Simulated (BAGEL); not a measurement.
# triplet C4H2N2: levels of theory compared

Wanted: a comparison of 3 runs (UHF/STO-3G, UHF/3-21G, ROHF/6-31G*) of triplet C4H2N2. 

The results are computed with BAGEL 1.2.2.

**1. The system as given**

The species is C4H2N2 (8 atoms), meant as a triplet with charge 0. As SMILES of the parent species, `N#C/C=C/C#N`. The coordinates come from a PBE0-D4/def2-TZVP relaxation. That shape belongs to the parent species and isn't relaxed for this state.

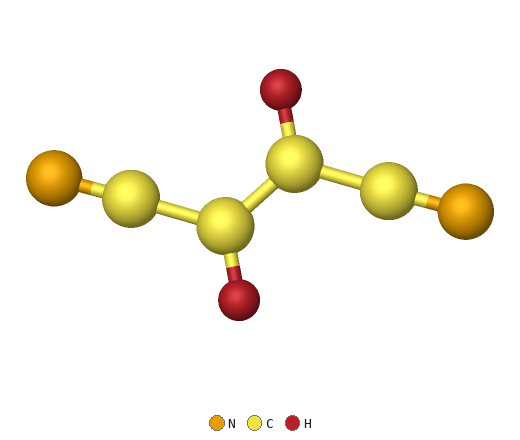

The structure, seen from a chosen angle (nitrogen amber, carbon yellow, hydrogen red).

**2. The energy at UHF/STO-3G (density fitting with cc-pvqz-jkfit) (run 1)**

input.json

```json
{ "bagel": [

{
  "title": "molecule",
  "basis": "sto-3g",
  "df_basis": "cc-pvqz-jkfit",
  "angstrom": true,
  "geometry": [
    { "atom": "N", "xyz": [       1.244320,      -2.464580,       1.128590 ] },
    { "atom": "C", "xyz": [       0.953880,      -1.434180,       0.703710 ] },
    { "atom": "C", "xyz": [       0.623540,      -0.156980,       0.183070 ] },
    { "atom": "C", "xyz": [      -0.623580,       0.156950,      -0.183090 ] },
    { "atom": "C", "xyz": [      -0.953900,       1.434180,      -0.703690 ] },
    { "atom": "N", "xyz": [      -1.244220,       2.464600,      -1.128590 ] },
    { "atom": "H", "xyz": [       1.432450,       0.559890,       0.094000 ] },
    { "atom": "H", "xyz": [      -1.432500,      -0.559890,      -0.093990 ] }
  ]
},

{
  "title": "uhf",
  "nopen": 2
},

{
  "title": "print",
  "file": "orbitals.molden",
  "orbitals": true
}

]}
```

Run with:

```
BAGEL_NUM_THREADS=1 BAGEL input.json > input.out
```

Log:

```text
* using 1 threads per process

  ===============================================================
  ===============================================================

  *** Geometry ***

  { "atom" : "N", "xyz" : [      2.351424,     -4.657381,      2.132726 ] },
  { "atom" : "C", "xyz" : [      1.802572,     -2.710207,      1.329819 ] },
  { "atom" : "C", "xyz" : [      1.178320,     -0.296649,      0.345952 ] },
  { "atom" : "C", "xyz" : [     -1.178395,      0.296593,     -0.345990 ] },
  { "atom" : "C", "xyz" : [     -1.802610,      2.710207,     -1.329781 ] },
  { "atom" : "N", "xyz" : [     -2.351235,      4.657419,     -2.132726 ] },
  { "atom" : "H", "xyz" : [      2.706938,      1.058039,      0.177634 ] },
  { "atom" : "H", "xyz" : [     -2.707033,     -1.058039,     -0.177615 ] },

  Number of auxiliary basis functions:      738

  Since a DF basis is specified, we compute 2- and 3-index integrals:
    o Being stored without compression. Storage requirement is 0.006 GB

  Number of basis functions:       32
  Number of electrons      :       40

    * METHOD: MOLECULE                             0.50

  *** Open-shell HF ***

  === Nuclear Repulsion ===
   163.0698100070

      * DIIS with orbital gradients will be used.

  === UHF iteration (sto-3g) ===
      0       -257.75111978          0.06079214           0.07
      1       -257.82495374          0.06053831           0.07
      2       -257.88658568          0.05454582           0.07
      3       -258.06908605          0.00260162           0.07
      4       -258.07722362          0.00125991           0.07
      5       -258.08081419          0.00042119           0.07
      6       -258.08269933          0.00032191           0.07
      7       -258.08359615          0.00029615           0.07
      8       -258.08688537          0.00011402           0.07
      9       -258.08754073          0.00004240           0.07
     10       -258.08769585          0.00001990           0.07
     11       -258.08790150          0.00001850           0.07
     12       -258.08791060          0.00001837           0.07
     13       -258.08789743          0.00001915           0.07
     14       -258.08796426          0.00001663           0.07
     15       -258.08808924          0.00001262           0.07
     16       -258.08822978          0.00000757           0.07
     17       -258.08826641          0.00000308           0.07
     18       -258.08826632          0.00000120           0.07
     19       -258.08826680          0.00000061           0.07
     20       -258.08826680          0.00000019           0.07
     21       -258.08826680          0.00000006           0.07
     22       -258.08826680          0.00000001           0.07
     23       -258.08826680          0.00000001           0.07
    * SCF iteration converged.

    * S^2 (UHF) is 2.4866

    * Permanent dipole moment:
           (    0.000064,     0.000020,    -0.000016) a.u.

    * METHOD: UHF                                  1.83

    * METHOD: PRINT                                0.00

  ===============================================================
```

Wall time 2.5 s (1 thread of Arm Neoverse V1, shared host); peak memory 0.083 GiB.

**3. A single-point energy at UHF/3-21G (density fitting with cc-pvqz-jkfit) (run 2)**

job.json

```json
{ "bagel": [

{
  "title": "molecule",
  "basis": "3-21g",
  "df_basis": "cc-pvqz-jkfit",
  "angstrom": true,
  "geometry": [
    { "atom": "N", "xyz": [    1.244320,   -2.464580,    1.128590 ] },
    { "atom": "C", "xyz": [    0.953880,   -1.434180,    0.703710 ] },
    { "atom": "C", "xyz": [    0.623540,   -0.156980,    0.183070 ] },
    { "atom": "C", "xyz": [   -0.623580,    0.156950,   -0.183090 ] },
    { "atom": "C", "xyz": [   -0.953900,    1.434180,   -0.703690 ] },
    { "atom": "N", "xyz": [   -1.244220,    2.464600,   -1.128590 ] },
    { "atom": "H", "xyz": [    1.432450,    0.559890,    0.094000 ] },
    { "atom": "H", "xyz": [   -1.432500,   -0.559890,   -0.093990 ] }
  ]
},
{
  "title": "uhf",
  "nopen": 2
},
{
  "title": "print",
  "file": "orbitals.molden",
  "orbitals": true
}

]}
```

Run with:

```
BAGEL_NUM_THREADS=1 BAGEL job.json > job.out
```

Log:

```text
* using 1 threads per process

  ===============================================================
  ===============================================================

  *** Geometry ***

  { "atom" : "N", "xyz" : [      2.351424,     -4.657381,      2.132726 ] },
  { "atom" : "C", "xyz" : [      1.802572,     -2.710207,      1.329819 ] },
  { "atom" : "C", "xyz" : [      1.178320,     -0.296649,      0.345952 ] },
  { "atom" : "C", "xyz" : [     -1.178395,      0.296593,     -0.345990 ] },
  { "atom" : "C", "xyz" : [     -1.802610,      2.710207,     -1.329781 ] },
  { "atom" : "N", "xyz" : [     -2.351235,      4.657419,     -2.132726 ] },
  { "atom" : "H", "xyz" : [      2.706938,      1.058039,      0.177634 ] },
  { "atom" : "H", "xyz" : [     -2.707033,     -1.058039,     -0.177615 ] },

  Number of auxiliary basis functions:      738

  Since a DF basis is specified, we compute 2- and 3-index integrals:
    o Being stored without compression. Storage requirement is 0.020 GB

  Number of basis functions:       58
  Number of electrons      :       40

    * METHOD: MOLECULE                             0.50

  *** Open-shell HF ***

  === Nuclear Repulsion ===
   163.0698100070

      * DIIS with orbital gradients will be used.

  === UHF iteration (3-21g) ===
      0       -259.66135157          0.05397216           0.14
      1       -259.73175765          0.05451240           0.14
      2       -259.74676485          0.05470724           0.14
      3       -259.93228114          0.00237055           0.14
      4       -259.93883042          0.00115980           0.14
      5       -259.94094635          0.00048057           0.14
      6       -259.94259746          0.00021731           0.14
      7       -259.94327208          0.00018042           0.14
      8       -259.94377901          0.00016078           0.14
      9       -259.94487689          0.00008418           0.14
     10       -259.94529760          0.00002453           0.14
     11       -259.94533817          0.00001555           0.14
     12       -259.94537594          0.00000985           0.14
     13       -259.94540686          0.00000794           0.14
     14       -259.94542218          0.00000724           0.14
     15       -259.94544319          0.00000435           0.14
     16       -259.94544371          0.00000239           0.14
     17       -259.94544372          0.00000155           0.14
     18       -259.94544366          0.00000125           0.14
     19       -259.94544375          0.00000086           0.14
     20       -259.94544381          0.00000045           0.14
     21       -259.94544381          0.00000012           0.14
     22       -259.94544381          0.00000012           0.14
     23       -259.94544381          0.00000010           0.14
     24       -259.94544382          0.00000004           0.14
     25       -259.94544382          0.00000002           0.14
     26       -259.94544382          0.00000001           0.14
     27       -259.94544382          0.00000001           0.14
    * SCF iteration converged.

    * S^2 (UHF) is 2.3522

    * Permanent dipole moment:
           (    0.000068,     0.000017,    -0.000017) a.u.

    * METHOD: UHF                                  4.02

    * METHOD: PRINT                                0.01

  ===============================================================
```

Wall time 4.8 s (1 thread of Arm Neoverse V1, shared host); peak memory 0.12 GiB.

**4. A single-point energy at ROHF/6-31G(d) (density fitting with cc-pvqz-jkfit, spherical functions) (run 3)**

hf.json

```json
{ "bagel" : [

{
  "title" : "molecule",
  "basis" : "6-31gs.json",
  "df_basis" : "cc-pvqz-jkfit",
  "angstrom" : "true",
  "geometry" : [
    { "atom" : "N", "xyz" : [       1.244320,      -2.464580,       1.128590 ] },
    { "atom" : "C", "xyz" : [       0.953880,      -1.434180,       0.703710 ] },
    { "atom" : "C", "xyz" : [       0.623540,      -0.156980,       0.183070 ] },
    { "atom" : "C", "xyz" : [      -0.623580,       0.156950,      -0.183090 ] },
    { "atom" : "C", "xyz" : [      -0.953900,       1.434180,      -0.703690 ] },
    { "atom" : "N", "xyz" : [      -1.244220,       2.464600,      -1.128590 ] },
    { "atom" : "H", "xyz" : [       1.432450,       0.559890,       0.094000 ] },
    { "atom" : "H", "xyz" : [      -1.432500,      -0.559890,      -0.093990 ] }
  ]
},

{ "title" : "rohf", "nopen" : 2 },

{ "title" : "print", "file" : "orbitals.molden", "orbitals" : "true" }

]}
```

The basis set 6-31G* is read from a file made from the Basis Set Exchange's data (not shown).

Run with:

```
BAGEL_NUM_THREADS=1 BAGEL hf.json > hf.out
```

Log:

```text
* using 1 threads per process

  ===============================================================
  ===============================================================

  *** Geometry ***

  { "atom" : "N", "xyz" : [      2.351424,     -4.657381,      2.132726 ] },
  { "atom" : "C", "xyz" : [      1.802572,     -2.710207,      1.329819 ] },
  { "atom" : "C", "xyz" : [      1.178320,     -0.296649,      0.345952 ] },
  { "atom" : "C", "xyz" : [     -1.178395,      0.296593,     -0.345990 ] },
  { "atom" : "C", "xyz" : [     -1.802610,      2.710207,     -1.329781 ] },
  { "atom" : "N", "xyz" : [     -2.351235,      4.657419,     -2.132726 ] },
  { "atom" : "H", "xyz" : [      2.706938,      1.058039,      0.177634 ] },
  { "atom" : "H", "xyz" : [     -2.707033,     -1.058039,     -0.177615 ] },

  Number of auxiliary basis functions:      738

  Since a DF basis is specified, we compute 2- and 3-index integrals:
    o Being stored without compression. Storage requirement is 0.046 GB

  Number of basis functions:       88
  Number of electrons      :       40

    * METHOD: MOLECULE                             0.60

  *** Open-shell HF ***

  === Nuclear Repulsion ===
   163.0698100070

      * DIIS with orbital gradients will be used.

  === ROHF iteration (6-31gs.json) ===
      0       -261.02045958          0.04675256           0.23
      1       -261.05888472          0.05061891           0.22
      2       -261.03677115          0.05054326           0.22
      3       -261.37586752          0.00293951           0.22
      4       -261.37741411          0.00127708           0.23
      5       -261.37898180          0.00099187           0.23
      6       -261.38028907          0.00063684           0.22
      7       -261.38081980          0.00015939           0.23
      8       -261.38151845          0.00007179           0.23
      9       -261.38148033          0.00005026           0.23
     10       -261.38147523          0.00001860           0.23
     11       -261.38147730          0.00000887           0.22
     12       -261.38148100          0.00000474           0.23
     13       -261.38148422          0.00000305           0.23
     14       -261.38148532          0.00000056           0.23
     15       -261.38148326          0.00000030           0.23
     16       -261.38148311          0.00000012           0.22
     17       -261.38148303          0.00000006           0.23
     18       -261.38148304          0.00000003           0.23
     19       -261.38148307          0.00000001           0.22
     20       -261.38148307          0.00000001           0.23
    * SCF iteration converged.

    * S^2 (ROHF) is 2.0000

    * Permanent dipole moment:
           (    0.000090,     0.000014,    -0.000014) a.u.

    * METHOD: ROHF                                 4.97

    * METHOD: PRINT                                0.02

  ===============================================================
```

It took 5.7 s on 1 thread of Arm Neoverse V1, shared host; peak memory 0.17 GiB.

**5. Overview of the runs**

```tsv
run	level	energy (Eh)	dipole moment (D)	⟨S²⟩	wall time
1	UHF/STO-3G (density fitting with cc-pvqz-jkfit)	-258.088267	0.00	2.487	2.5 s
2	UHF/3-21G (density fitting with cc-pvqz-jkfit)	-259.945444	0.00	2.352	4.8 s
3	ROHF/6-31G* (density fitting with cc-pvqz-jkfit, spherical functions)	-261.381483	0.00	2.000	5.7 s
```

**6. What came out**

| quantity | value |
| --- | --- |
| run 3: total energy | -261.38148 Eh |
| run 3: dipole moment | 0.00 D |
| run 3: ⟨S²⟩ | 2.000 |

In words: In run 1 the basis is minimal, so the values are rough. Spin contamination of the reference: run 1 ⟨S²⟩ = 2.49, run 2 ⟨S²⟩ = 2.35. All runs together took 13 s, the longest 5.7 s.
